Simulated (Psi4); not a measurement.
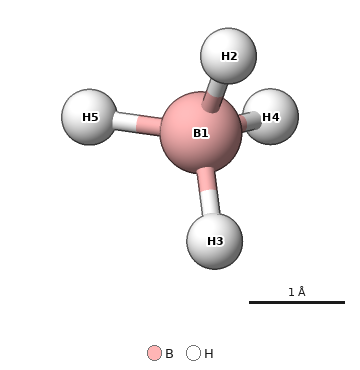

*The starting structure (ball-and-stick view, seen at a tilt; atoms are numbered from 1 in the order of the input).*

Bond lengths as drawn: B–H 1.23 Å.

Run report: BH₄ (charge −1), geometry relaxation (part 1 of 3)

- system: BH₄, charge −1
- method: SVWN-RPA/6-31G*, RKS (Psi4 1.11)

The geometry comes from this level: GFN2-xTB.

**The program's output**
```
Psi4 1.11 release

gradient() will perform analytic gradient computation.

   => Loading Basis Set <=

    Name: 6-31G*
    Role: ORBITAL
    Keyword: BASIS

         ---------------------------------------------------------
                                   SCF
                              RKS Reference
                        1 Threads,   1525 MiB Core
         ---------------------------------------------------------

  ==> Geometry <==

    Molecular point group: c1
    Full point group: C1

    Geometry (in Angstrom), charge = -1, multiplicity = 1:

       Center              X                  Y                   Z               Mass
    ------------   -----------------  -----------------  -----------------  -----------------
         B            0.000033503473     0.000056285834    -0.000036853820    11.009305360000
         H            0.683593503473     0.996896285834     0.217763146180     1.007825032230
         H            0.726273503473    -0.988603714166    -0.066996853820     1.007825032230
         H           -0.600476496527     0.139586285834    -1.063286853820     1.007825032230
         H           -0.809756496527    -0.148493714166     0.912923146180     1.007825032230

  Running in c1 symmetry.

  Rotational constants: A =      4.15722  B =      4.15357  C =      4.15192 [cm^-1]
  Rotational constants: A = 124630.37788  B = 124521.02841  C = 124471.49506 [MHz]
  Nuclear repulsion =   10.195336356447260

  Charge       = -1
  Multiplicity = 1
  Electrons    = 10
  Nalpha       = 5
  Nbeta        = 5

  ==> Algorithm <==

  SCF Algorithm Type is DF.
  DIIS enabled.
  MOM disabled.
  Fractional occupation disabled.
  Guess Type is SAD.
  Energy threshold   = 1.00e-08
  Density threshold  = 1.00e-08
  Integral threshold = 1.00e-12

  ==> Primary Basis <==

  Basis Set: 6-31G*
    Blend: 6-31G*
    Number of shells: 14
    Number of basis functions: 23
    Number of Cartesian functions: 23
    Spherical Harmonics?: false
    Max angular momentum: 2

  ==> DFT Potential <==

   => LibXC <=

    Version 7.1.2

   => Composite Functional: SVWN <=

    Slater exchange
    Vosko, Wilk & Nusair (VWN5_RPA)

    Deriv               =              1
    GGA                 =          FALSE
    Meta                =          FALSE

    Exchange Hybrid     =          FALSE
    MP2 Hybrid          =          FALSE

   => Exchange Functionals <=

    1.0000         XC_LDA_X

   => Correlation Functionals <=

    1.0000   XC_LDA_C_VWN_RPA

   => LibXC Density Thresholds  <==

    XC_LDA_C_VWN_RPA:  1.00E-15
    XC_LDA_X:  1.00E-15

   => Molecular Quadrature <=

    Radial Scheme          =       TREUTLER
    Pruning Scheme         =           NONE
    Nuclear Scheme         =       TREUTLER

    Blocking Scheme        =         OCTREE
    BS radius alpha        =              1
    Pruning alpha          =              1
    Radial Points          =             75
    Spherical Points       =            302
    Total Points           =         109221
    Total Blocks           =            883
    Max Points             =            256
    Max Functions          =             23
    Weights Tolerance      =       1.00E-15

   => Loading Basis Set <=

    Name: (6-31G* AUX)
    Role: JKFIT
    Keyword: DF_BASIS_SCF

  ==> Integral Setup <==

  DFHelper Memory: AOs need 0.001 GiB; user supplied 1.099 GiB.
  SCF_SUBTYPE=INCORE selected. In-core MEM_DF algorithm will be used.
  Using in-core AOs.

  ==> MemDFJK: Density-Fitted J/K Matrices <==

    J tasked:                   Yes
    K tasked:                    No
    wK tasked:                   No
    Memory [MiB]:              1125
    Algorithm:                 Core
    Schwarz Cutoff:           1E-12
    Mask sparsity (%):       0.0000
    Fitting Condition:        1E-10

   => Auxiliary Basis Set <=

  Basis Set: (6-31G* AUX)
    Blend: CC-PVDZ-JKFIT
    Number of shells: 60
    Number of basis functions: 181
    Number of Cartesian functions: 181
    Spherical Harmonics?: false
    Max angular momentum: 3

  Cached 100.0% of DFT collocation blocks in 0.018 [GiB].

  Minimum eigenvalue in the overlap matrix is 1.2670389230E-02.
  Reciprocal condition number of the overlap matrix is 2.3277742175E-03.
    Using symmetric orthogonalization.

  ==> Pre-Iterations <==

  SCF Guess: Superposition of Atomic Densities via on-the-fly atomic UHF (no occupation information).

   -------------------------
    Irrep   Nso     Nmo
   -------------------------
     A         23      23
   -------------------------
    Total      23      23
   -------------------------

  ==> Iterations <==

                           Total Energy        Delta E     RMS |[F,P]|

   @DF-RKS iter SAD:   -26.61525191410222   -2.66153e+01   0.00000e+00
   @DF-RKS iter   1:   -26.79032448317714   -1.75073e-01   2.77800e-02 ADIIS/DIIS
   @DF-RKS iter   2:   -26.73037972290183    5.99448e-02   2.79883e-02 ADIIS/DIIS
   @DF-RKS iter   3:   -27.07710564986446   -3.46726e-01   5.11789e-04 ADIIS/DIIS
   @DF-RKS iter   4:   -27.07725195992671   -1.46310e-04   3.72718e-05 DIIS
   @DF-RKS iter   5:   -27.07725235240004   -3.92473e-07   7.86896e-06 DIIS
   @DF-RKS iter   6:   -27.07725237932370   -2.69237e-08   7.58750e-07 DIIS
   @DF-RKS iter   7:   -27.07725237957972   -2.56016e-10   9.23162e-08 DIIS
   @DF-RKS iter   8:   -27.07725237958346   -3.74456e-12   1.66020e-08 DIIS
   @DF-RKS iter   9:   -27.07725237958354   -7.81597e-14   1.62781e-10 DIIS
  Energy and wave function converged.

  ==> Post-Iterations <==

   Electrons on quadrature grid:
      Ntotal   =   10.0000003203 ; deviation = 3.203e-07

    Orbital Energies [Eh]
    ---------------------

    Doubly Occupied:

       1A     -6.107198     2A     -0.184751     3A     -0.006262
       4A     -0.006222     5A     -0.006066

    Virtual:

       6A      0.368881     7A      0.368991     8A      0.369129
       9A      0.391701    10A      0.613595    11A      0.613735
      12A      0.613797    13A      0.903804    14A      1.102865
      15A      1.103102    16A      1.103398    17A      1.206472
      18A      1.488687    19A      1.488767    20A      2.010708
      21A      2.011594    22A      2.011945    23A      3.699312

    Final Occupation by Irrep:
              A
    DOCC [     5 ]
    NA   [     5 ]
    NB   [     5 ]

  @DF-RKS Final Energy:   -27.07725237958354

   => Energetics <=

    Nuclear Repulsion Energy =             10.1953363564472603
    One-Electron Energy =                 -58.0457239735468420
    Two-Electron Energy =                  26.3439525061343929
    DFT Exchange-Correlation Energy =      -5.5708172686183479
    Empirical Dispersion Energy =           0.0000000000000000
    VV10 Nonlocal Energy =                  0.0000000000000000
    Total Energy =                        -27.0772523795835411

Computation Completed

Properties will be evaluated at   0.000000,   0.000000,   0.000000 [a0]

Properties computed using the SCF density matrix

 Multipole Moments:

 ------------------------------------------------------------------------------------
     Multipole            Electronic (a.u.)      Nuclear  (a.u.)        Total (a.u.)
 ------------------------------------------------------------------------------------

 L = 1.  Multiply by 2.5417464519 to convert [e a0] to [Debye]
 Dipole X            :          0.0012721           -0.0003751            0.0008970
 Dipole Y            :          0.0010292           -0.0006301            0.0003991
 Dipole Z            :         -0.0005481            0.0004126           -0.0001355
 Magnitude           :                                                    0.0009911

 ------------------------------------------------------------------------------------

	total time  =          1 seconds =       0.02 minutes

         ------------------------------------------------------------
                                   SCF GRAD
         ------------------------------------------------------------

  ==> Geometry <==

    Molecular point group: c1
    Full point group: C1

    Geometry (in Angstrom), charge = -1, multiplicity = 1:

       Center              X                  Y                   Z               Mass
    ------------   -----------------  -----------------  -----------------  -----------------
         B            0.000033503473     0.000056285834    -0.000036853820    11.009305360000
         H            0.683593503473     0.996896285834     0.217763146180     1.007825032230
         H            0.726273503473    -0.988603714166    -0.066996853820     1.007825032230
         H           -0.600476496527     0.139586285834    -1.063286853820     1.007825032230
         H           -0.809756496527    -0.148493714166     0.912923146180     1.007825032230

  Nuclear repulsion =   10.195336356447260

  ==> Basis Set <==

  Basis Set: 6-31G*
    Blend: 6-31G*
    Number of shells: 14
    Number of basis functions: 23
    Number of Cartesian functions: 23
    Spherical Harmonics?: false
    Max angular momentum: 2

  ==> DFJKGrad: Density-Fitted SCF Gradients <==

    Gradient:                    1
    J tasked:                  Yes
    K tasked:                   No
    wK tasked:                  No
    Integrals threads:           1
    Memory [MiB]:             1144
    Schwarz Cutoff:          1E-12
    Fitting Condition:       1E-10

   => Auxiliary Basis Set <=

  Basis Set: (6-31G* AUX)
    Blend: CC-PVDZ-JKFIT
    Number of shells: 60
    Number of basis functions: 181
    Number of Cartesian functions: 181
    Spherical Harmonics?: false
    Max angular momentum: 3

   => Molecular Quadrature <=

    Radial Scheme          =       TREUTLER
    Pruning Scheme         =           NONE
    Nuclear Scheme         =       TREUTLER

    Blocking Scheme        =         OCTREE
    BS radius alpha        =              1
    Pruning alpha          =              1
    Radial Points          =             75
    Spherical Points       =            302
    Total Points           =         109221
    Total Blocks           =            883
    Max Points             =            256
    Max Functions          =             23
    Weights Tolerance      =       1.00E-15

  -Total Gradient:
     Atom            X                  Y                   Z
    ------   -----------------  -----------------  -----------------
       1        0.000321479933     0.000150097273    -0.000055589417
       2       -0.002965873496    -0.004277241730    -0.000932948608
       3       -0.003071123226     0.004118326373     0.000287401896
       4        0.002472809947    -0.000558777660     0.004245810268
       5        0.003244427168     0.000567671008    -0.003546631787

	total time  =          0 seconds =       0.00 minutes

    			-----------------------------------------

    			 OPTKING 3.0: for geometry optimizations

    			        with contributions from

    			-----------------------------------------

	                            ===> Fragment 1 <==

	 Z (Atomic Numbers)          Masses                          Geom
	       5.000000            11.009305          0.00006331  0.00010636 -0.00006964
	       1.000000             1.007825          1.29180450  1.88386096  0.41151271
	       1.000000             1.007825          1.37245801 -1.86819027 -0.12660570
	       1.000000             1.007825         -1.13473612  0.26377985 -2.00932095
	       1.000000             1.007825         -1.53021801 -0.28061245  1.72517472

	 - Coordinate -           - BOHR/RAD -       - ANG/DEG -
	 R(1,2)           =         2.320889           1.228162
	 R(1,3)           =         2.321640           1.228559
	 R(1,4)           =         2.322581           1.229057
	 R(1,5)           =         2.323151           1.229359
	 B(2,1,3)         =         1.911150         109.500819
	 B(2,1,4)         =         1.910500         109.463615
	 B(2,1,5)         =         1.910278         109.450863
	 B(3,1,4)         =         1.910313         109.452865
	 B(3,1,5)         =         1.909876         109.427841
	 B(4,1,5)         =         1.911682         109.531329
	 O(2,1,3,4)       =         0.955093          54.722791
	 O(2,1,3,5)       =        -0.955534         -54.748038
	 O(2,1,4,5)       =         0.955280          54.733512
	 O(3,1,2,4)       =        -0.955187         -54.728160
	 O(3,1,2,5)       =         0.955734          54.759536
	 O(3,1,4,5)       =        -0.955870         -54.767306
	 O(4,1,2,3)       =         0.955511          54.746774
	 O(4,1,2,5)       =        -0.954578         -54.693268
	 O(4,1,3,5)       =         0.954966          54.715527
	 O(5,1,2,3)       =        -0.956171         -54.784554
	 O(5,1,2,4)       =         0.954689          54.699630
	 O(5,1,3,4)       =        -0.955184         -54.728011

	        --- Internal Coordinate Step in ANG or DEG, aJ/ANG or AJ/DEG ---
	-------------------------------------------------------------------------------
	           Coordinate      Previous         Force          Change          New
	           ----------      --------        ------          ------        ------
	               R(1,2)       1.22816        0.04357        0.01229       1.24045
	               R(1,3)       1.22856        0.04239        0.01198       1.24053
	               R(1,4)       1.22906        0.04074        0.01152       1.24058
	               R(1,5)       1.22936        0.03987        0.01129       1.24065
	             B(2,1,3)     109.50082       -0.00000       -0.01731     109.48351
	             B(2,1,4)     109.46362        0.00000        0.01042     109.47404
	             B(2,1,5)     109.45086        0.00000        0.01124     109.46210
	             B(3,1,4)     109.45287        0.00000        0.01026     109.46313
	             B(3,1,5)     109.42784        0.00000        0.01810     109.44594
	             B(4,1,5)     109.53133       -0.00000       -0.03272     109.49861
	           O(2,1,3,4)      54.72279        0.00000        0.00176      54.72455
	           O(2,1,3,5)     -54.74804       -0.00000        0.00296     -54.74507
	           O(2,1,4,5)      54.73351       -0.00000       -0.00530      54.72821
	           O(3,1,2,4)     -54.72816       -0.00000       -0.00184     -54.73000
	           O(3,1,2,5)      54.75954       -0.00000       -0.00638      54.75315
	           O(3,1,4,5)     -54.76731        0.00000        0.01201     -54.75530
	           O(4,1,2,3)      54.74677       -0.00000       -0.01203      54.73474
	           O(4,1,2,5)     -54.69327       -0.00000       -0.01669     -54.70996
	           O(4,1,3,5)      54.71553        0.00000        0.01343      54.72895
	           O(5,1,2,3)     -54.78455        0.00000        0.02069     -54.76387
	           O(5,1,2,4)      54.69963        0.00000        0.01629      54.71592
	           O(5,1,3,4)     -54.72801       -0.00000       -0.00953     -54.73754
	-------------------------------------------------------------------------------

	                                 ==> Convergence Check <==

	Measures of convergence in internal coordinates in au.
```

Run time: the Psi4 run behind this (5 atoms in its input) took 3.3 s on one thread of AMD EPYC 9R45 (Zen 5). Launch command: `psi4 -n 1 calc.inp calc.out`. The host was shared, so the time is rough.
